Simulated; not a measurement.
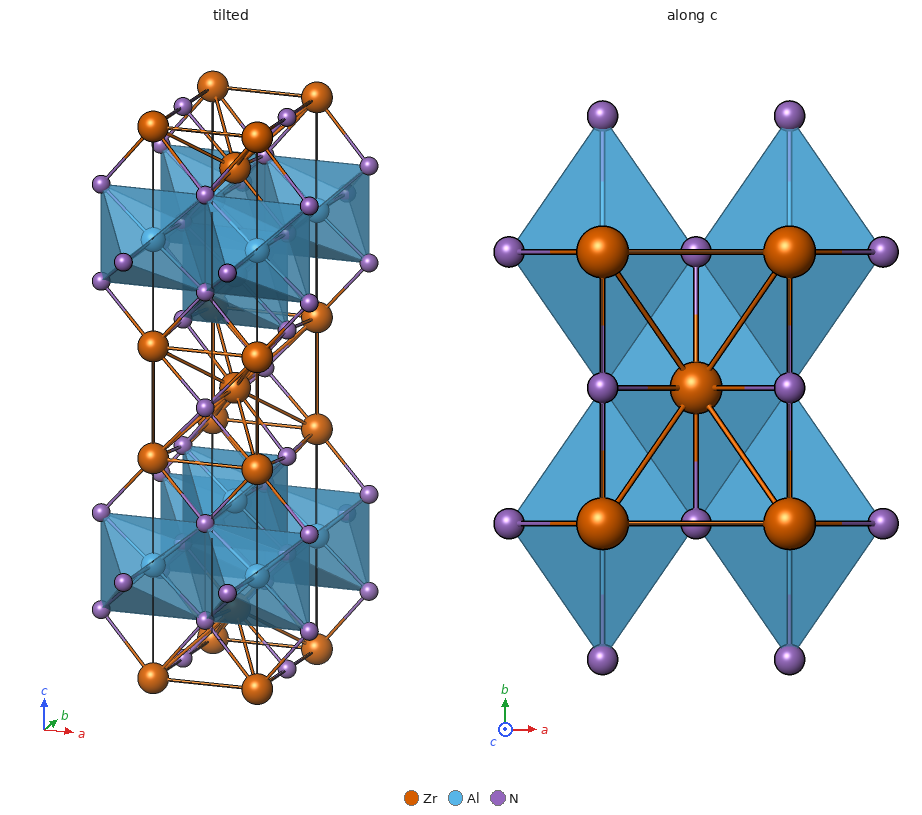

Structure drawing (polyhedral), viewed slightly off an axis and along the c axis. One conventional unit cell is framed, with atoms on its boundary repeated. Some atoms of the next cells are drawn as well. Cell: a = 3.08 Å, b = 4.47 Å, c = 15.75 Å, α = 90.00°, β = 90.00°, γ = 90.00°.

The structure comes from a structure type filled with these elements by a generator (whether the compound takes this form wasn't checked). Earlier steps of the study, as a rule a relaxation of our own, may have changed the cell and positions, so they can lie some per cent off the listed ones. A calculation with the program used it as input.

What is this?

Answer. The solid is Zr3Al2N5. Its lattice is body-centred orthorhombic, its space group Immm (No. 71). The cell comprises 2 formula units: 6 Zr, 4 Al, 10 N.

Electronic-structure method: unnamed code, DFT PBE, scalar-relativistic, plane waves, PAW. Parameters: a kinetic-energy cutoff of 420 eV, k-points about 0.18 Å⁻¹ apart, Gaussian smearing of 0.1 eV, no spin polarisation.

What does the calculation say: metal or gapped?

Answer. A metal: bands cross the Fermi level.

What are the atomic charges by Bader's partition?

Answer. Zr +1.69 to +1.96 e; Al +2.44 e; N -2.22 to -1.93 e.

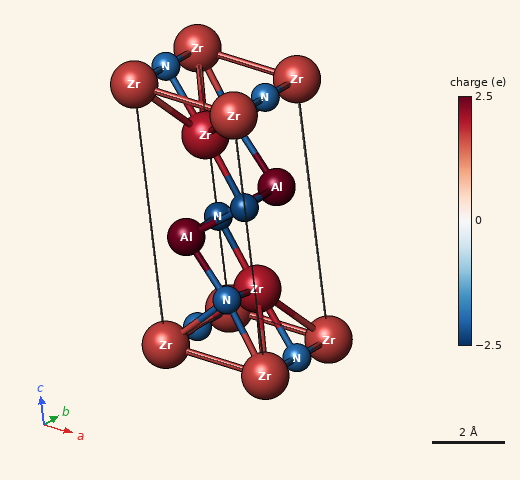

The atoms coloured by those charges. The run's cell of 10 atoms is drawn in a reduced setting, so axes and origin can differ from the first picture.

Is the structure in equilibrium?

Answer. Yes. All forces vanish to within 0.01 eV/Å. The pressure is 0.0 GPa, close to zero.

Run time: the PBE single point behind this (10 atoms in its input) took 3.9 min on 4 threads of Intel Xeon at 2.5 GHz (Skylake/Cascade Lake), with a peak memory of 2.9 GiB. Launch command: `dft run input.yaml --threads 4 --pin off --max-ram 8192MiB --backend cpu --events-out ev --progress --plain --runs-dir out`. The host was shared, and the program was a development build.
